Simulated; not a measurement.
# C: a trial structure relaxed

The task: take a trial cell of C to zero force and stress.

Method: DFT PBE, scalar-relativistic, plane waves, PAW.

**1. The starting structure**

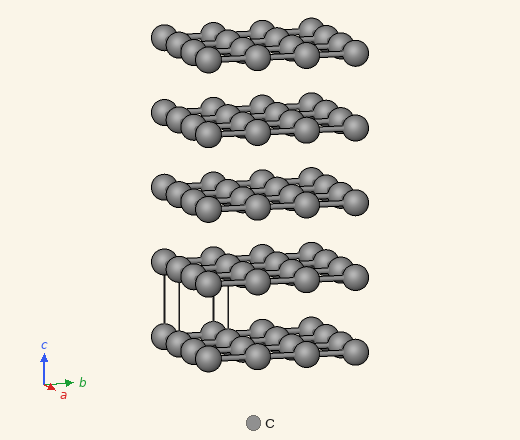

Start, viewed slightly off an axis; carbon grey. 3×3×4 cells are drawn. Atoms on the faces are drawn again on the opposite ones.

Structure file:

```cif
data_structure
_symmetry_space_group_name_H-M 'P4/mmm'
_symmetry_Int_Tables_number 123
_cell_length_a 1.5816
_cell_length_b 1.5816
_cell_length_c 2.3378
_cell_angle_alpha 90.000
_cell_angle_beta 90.000
_cell_angle_gamma 90.000
_cell_volume 5.85
loop_
_atom_site_label
_atom_site_type_symbol
_atom_site_symmetry_multiplicity
_atom_site_Wyckoff_symbol
_atom_site_fract_x
_atom_site_fract_y
_atom_site_fract_z
_atom_site_occupancy
C1 C 1 a 0.00000 0.00000 0.00000 1
```

The cell is invented: random cell by space group and Wyckoff sites (P4/mmm, No. 123). The dimensions are guesses.

**2. A first look at the guess**

File input.yaml:

```yaml
crystal:
  lattice:
    - [1.58163505, 0.0, 0.0]
    - [0.0, 1.58163505, 0.0]
    - [0.0, 0.0, 2.33784125]
  atoms:
    - { symbol: C, position: [0.0, 0.0, 0.0] }
basis:
  ecutwfc: 420
kpoints:
  mp_grid: { grid: [10, 10, 8] }
hamiltonian:
  xc: pbe
scf:
  occupations: { method: gaussian, width: 0.1 }
  lower_state_search: "off"
output:
  forces: true
  stress: true
  eigenvalues: true
```

Launch:

```bash
$ dft run input.yaml --threads 1 --pin off --max-ram 2560MiB --backend cpu --events-out ev --progress --plain --runs-dir out
```

Log, cut to the lines that bear on the results:

```text
Warning: RAYON_NUM_THREADS=1 ignored (pool sized by the plan → 1); use --threads N
[...]
Pseudopotentials: kind: paw
Pseudopotential: C, paw, valence charge 4, recommended cutoff 420 eV (normal), C.paw
Functional definition: PBE
[...]
Crystal: 1 atoms, lattice volume = 5.848 Å³
Basis set: ecut = 420 eV, 123 PW (Γ), exchange–correlation on 24×24×32 points (8 copies of the dense FFT grid, shifted against one another)
Bands: 6, of which v1, the nominal top of the filled ones, is band 2 counted from 1 (1 counted from 0)
Symmetry: 16 space group operations
Space group: P4/mmm (ITA 123), of the structure as read, at distance tolerance 1.8e-5 Å
k-points: 105 of 800
[...]
SCF iter   1: F=—  HF=-248.191703 eV  |F-HF|=—  |Δ(HF+E_count)|=         —  Δρ=2.23e-2  dr2=1.96e-2  ethr=1.77e-3  ⟨swp⟩=5.0  Hψ=5018  notcnv=0
[...]
SCF iter   6: F=-248.184207 eV  HF=-248.184207 eV  |F-HF|=2.96e-12  |Δ(HF+E_count)|=   1.17e-9  Δρ=1.04e-6  dr2=3.85e-11  ethr=1.35e-10  ⟨swp⟩=2.0  Hψ=1953  notcnv=0
[...]
SCF converged after 6 iterations
Free energy (F): -248.184207 eV
[...]
E sigma→0 (E₀):  -248.183503 eV
Entropy (-TS):   -0.001407 eV (-1.407 meV/atom)
Fermi energy:    13.064130 eV
[...]
--- Forces (eV/Å), atoms counted from 1 ---
  atom   1  C     -0.00000000    -0.00000000     0.00000000
[...]
--- Stress (GPa, compression-positive) ---
       43.536173      -0.000000      -0.000000
       -0.000000      43.536173       0.000000
       -0.000000       0.000000      34.554012
  P = ⅓ Tr σ = 40.5421 GPa (405.421 kbar)
--- Band table (eV; the first three rows and the last of 105) ---
  k-point 0: bands = ["-8.8466", "10.7358", "23.5837", "29.3579", "29.3579", "47.7880"]
[...]
```

Run time: 1.3 s. Hardware: 1 thread of Intel Xeon at 2.50GHz (Skylake/Cascade Lake), shared host; peak memory 0.26 GiB.

The probe gives pressure 40.5 GPa, largest force 0.00 eV/Å, gap on this mesh none (metal). A cheap, loose relaxation comes first.

**3. Spin check on a coarse mesh**

Changes to input.yaml since step 2:

```diff
@@ -6,3 +6,3 @@
   atoms:
-    - { symbol: C, position: [0.0, 0.0, 0.0] }
+    - { symbol: C, position: [0.0, 0.0, 0.0], spin: 1.0 }
 basis:
@@ -20 +20,4 @@
   eigenvalues: true
+  populations: true
+magnetization:
+  spin_polarized: true
```

Launch:

```bash
$ dft run input.yaml --threads 1 --pin off --max-ram 2560MiB --backend cpu --events-out ev --progress --plain --runs-dir out
```

Log, cut to the lines that bear on the results:

```text
[...]
SCF converged after 14 iterations
Magnetization: 0.0000 μB (2.0000 up, 2.0000 down)
Absolute magnetization: 0.0000 μB (∫|ρ↑−ρ↓|, with the PAW one-centre terms)
Spin contamination: 0.0000 ħ² per cell (⟨S²⟩ above its minimum at these occupations)
Per-site moments (μB) at R_I (Å): [(2.1713650723353427e-7, 0.652424458125)]
Free energy (F): -248.184207 eV
[...]
E sigma→0 (E₀):  -248.183503 eV
[...]
       43.536080      -0.000000      -0.000000
       -0.000000      43.536080       0.000000
       -0.000000       0.000000      34.553951
  P = ⅓ Tr σ = 40.5420 GPa (405.420 kbar)
--- Band table (eV; the first three rows and the last of 210) ---
  k-point 0 ↑: bands = ["-8.8466", "10.7358", "23.5837", "29.3579", "29.3579", "47.7880", "55.9439"]
[...]
--- Löwdin populations: 1 site ---
  site symbol       q [e]    m [muB]
     0      C      3.9757     0.0000
  spilling = 0.006084 (of n_electrons = 4.000000)
```

It took 4.2 s on 1 thread of Intel Xeon at 2.50GHz (Skylake/Cascade Lake), shared host; peak memory 0.26 GiB.

By site:

| atom | Löwdin electrons |
| --- | --- |
| C1 | 3.98 |

The same cell is solved with trial moments on C. The largest site moment that stays is 0.00 μB and the cell's total 0.00 μB. The workflow keeps spin only above 0.25 μB on a site, so the next run goes without spin.

(Part 1 of 4 ends here.)
